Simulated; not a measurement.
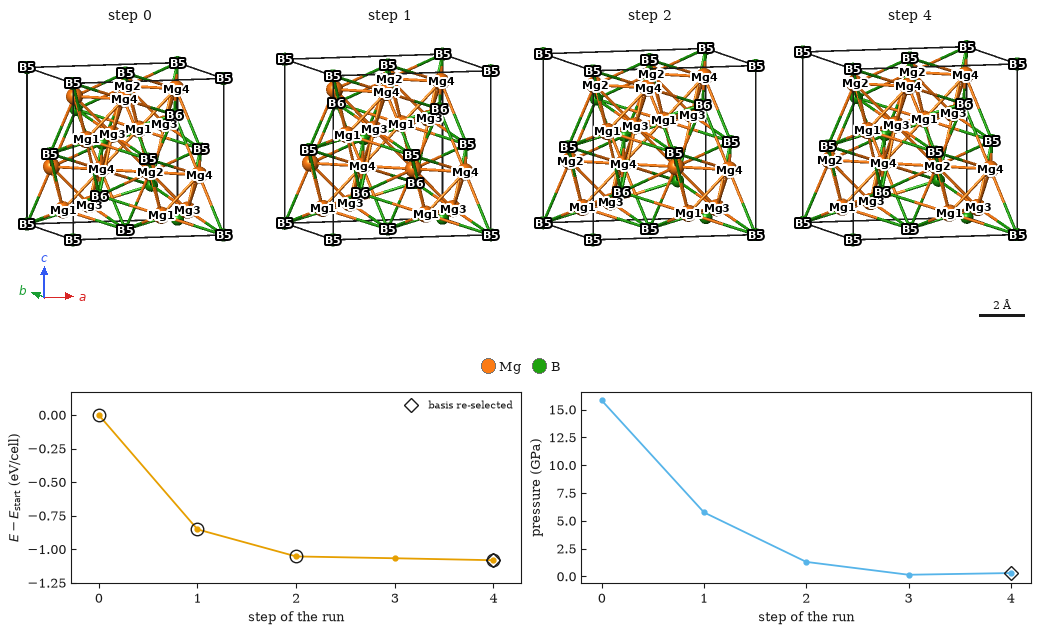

Frames of a relaxation of a crystal of Mg2B (built on the cubic Laves (C15)_227 type) (coarse preliminary run), marked on the history of the run. The picture is a ball-and-stick view of the conventional cell (4 times the calculation's cell), seen slightly off an axis. Lengths and directions refer to the drawn axes.

Case: cubic Laves (C15) type (Fd-3m, No. 227).

Computed with an electronic-structure code, DFT PBE, scalar-relativistic, plane waves, PAW.

Input
```yaml
crystal:
  lattice:
    - [0.0, 3.5346718731, 3.5346718731]
    - [3.5346718731, 0.0, 3.5346718731]
    - [3.5346718731, 3.5346718731, 0.0]
  atoms:
    - { symbol: Mg, position: [0.625, 0.625, 0.625] }
    - { symbol: Mg, position: [0.125, 0.625, 0.625] }
    - { symbol: Mg, position: [0.625, 0.625, 0.125] }
    - { symbol: Mg, position: [0.625, 0.125, 0.625] }
    - { symbol: B, position: [0.0, 0.0, 0.0] }
    - { symbol: B, position: [0.25, 0.25, 0.25] }
basis:
  ecutwfc: 420
kpoints:
  mp_grid: { grid: [4, 4, 4] }
hamiltonian:
  xc: pbe
scf:
  occupations: { method: gaussian, width: 0.1 }
  lower_state_search: "off"
output:
  forces: true
  stress: true
  eigenvalues: true
relax:
  adjacent_minimum: "off"
  f_tol: 0.04
  max_steps: 70
  cell: { stress_tol: 0.4 }
```

Run as
```bash
dft run input.yaml --threads 1 --pin off --max-ram 2560MiB --backend cpu --events-out ev --progress --plain --runs-dir out
```

Question: Describe the path.

Answer: The atoms keep their places relative to the cell (all moves are under 0.005 Å). Cell: a = b = c 7.069 → 7.707 Å (+9.0 %). Volume +29.6 %. Near-neighbour distances that change, for instance: Mg1–B5 2.931 → 3.195 Å, Mg1–Mg2 2.499 → 2.725 Å. The space group stays Fd-3m (No. 227). After 3 accepted moves (4 points after the start) the energy has fallen by 1.081 eV per cell of the calculation. All forces vanish by symmetry, so only the cell relaxes. Pressure: 15.82 GPa at the start and 0.31 GPa at the end. The SCF was repeated once at an unchanged geometry on a basis and grid sized afresh for the cell, which shifted the energy by 14.7 meV per cell of the calculation at most. Energy changes below include the shifts from bases selected anew. From step 0 to 1: volume +15.1 %, energy −0.852 eV per cell of the calculation. From step 1 to 2: volume +9.4 %, energy −0.201 eV per cell of the calculation. From step 2 to 4: volume +2.9 %, energy −28.3 meV per cell of the calculation.

| step | E − E(0), meV/atom | pressure, GPa | volume, Å³/atom | note |
| --- | --- | --- | --- | --- |
| 0 | 0.00 | 15.82 | 14.721 |  |
| 1 | -141.96 | 5.76 | 16.945 |  |
| 2 | -175.53 | 1.31 | 18.543 |  |
| 3 | -177.80 | 0.15 | 19.072 |  |
| 4 | -180.25 | 0.31 | 19.072 | same geometry, new basis |

Run time: the PBE cell relaxation behind this (6 atoms in its input) took 3.6 s of wall time on one thread of Intel Xeon 6975P-C (Granite Rapids), with a peak memory of 0.38 GiB. The host was shared, and the program was a development build.
